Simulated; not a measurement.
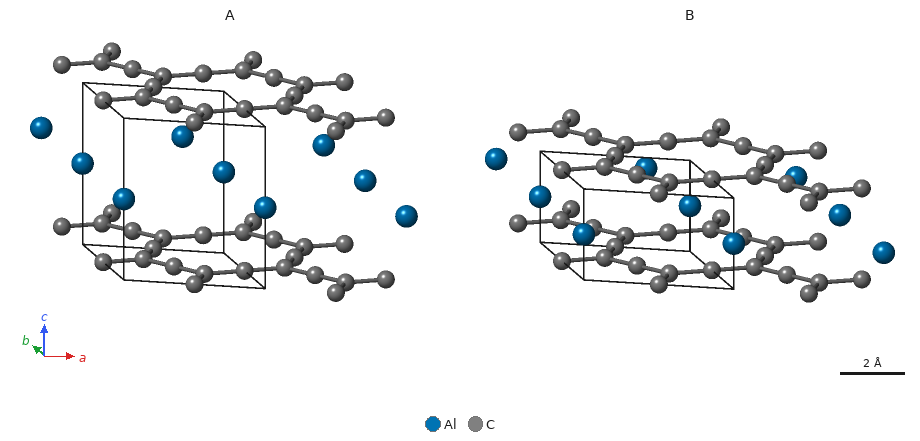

Two geometries of crystalline AlC5 (a generated structure, set up in P6/mmm) (coarse preliminary run), drawn at one scale. One is the start of a relaxation, the other its converged end. The picture is a ball-and-stick view of the cell of the calculation, repeated 2 × 2 × 1 with one cell outlined, seen slightly off an axis.

Computed with an electronic-structure code, DFT PBE, scalar-relativistic, plane waves, PAW. (plane-wave cutoff 420 eV; k-point mesh 6 × 6 × 4; occupations gaussian; smearing width 0.1 eV; no spin polarisation; cell and atoms relaxed; force threshold 0.04 eV/Å; at most 70 steps)

Question: Which one is relaxed?

Answer: Structure B is the relaxed one. The atoms keep their places relative to the cell (all moves are under 0.005 Å). The volume changes by −36.6 %, with a = b 4.557 → 4.836 Å (+6.1 %), c 5.248 → 2.952 Å (−43.7 %). Near-neighbour distances that change, for instance: Al–Al 5.248 → 2.952 Å, C–C 1.316 → 1.396 Å. The space group stays P6/mmm (No. 191). After 11 accepted moves (13 points after the start) the energy has fallen by 2.916 eV per cell of the calculation. All forces vanish by symmetry, so only the cell relaxes. The pressure goes from 17.74 to 0.00 GPa. At 2 points the geometry stayed and the basis and grid were re-selected for the new cell (energy shift of 1.1 meV per cell of the calculation at most each time). Cost: 35 s on 1 thread of Arm Neoverse V1, with other jobs on the host, peak memory 0.34 GiB.

Limits of the set-up: layers or molecules are held without a dispersion correction, so their spacing is unreliable.
